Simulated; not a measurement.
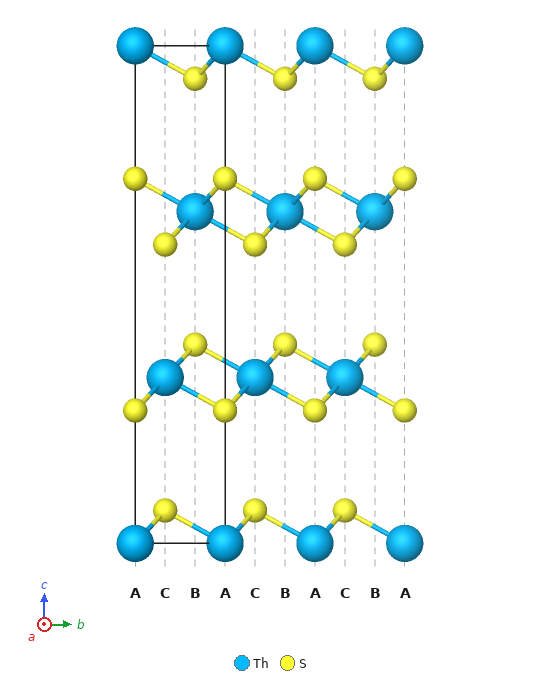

The picture looks along a close-packed row of the hexagonal mesh; c points upwards. The dashed lines mark the three columns A (0, 0), B (1/3, 2/3) and C (2/3, 1/3). The sequence starts with the first layer at or above the cell's origin.

ThS₂: the end point of a relaxation at fixed volume with DFT PBEsol, scalar-relativistic, plane waves, PAW; the starting structure was generated, so it need not be a known form of this composition.

Question: Give the sequence of layers in one repeat, with element and column.

Answer: Th(A) – S(C) – S(A) – Th(C) – S(B) – S(C) – Th(B) – S(A) – S(B) (nine layers in 20.18 Å).

Question: How are the S layers alone stacked?

Answer: S layers alone: CABCAB, the cubic close-packed type.

Question: Which positions between or in the S layers do the other atoms fill?

Answer: Th: three octahedral sites in each hexagonal cell. Three of the six gaps between S layers are empty, 4.06 Å wide.

Question: What short polytype symbol fits?

Answer: Polytype symbol 3R, the symbol of a layered MX2 polytype (number of slabs in the repeat and lattice).

Run time: the PBEsol fixed-volume relaxation behind this (3 atoms in its input) took 6 s (wall time) on 4 threads (processor not recorded). The program was a development build.
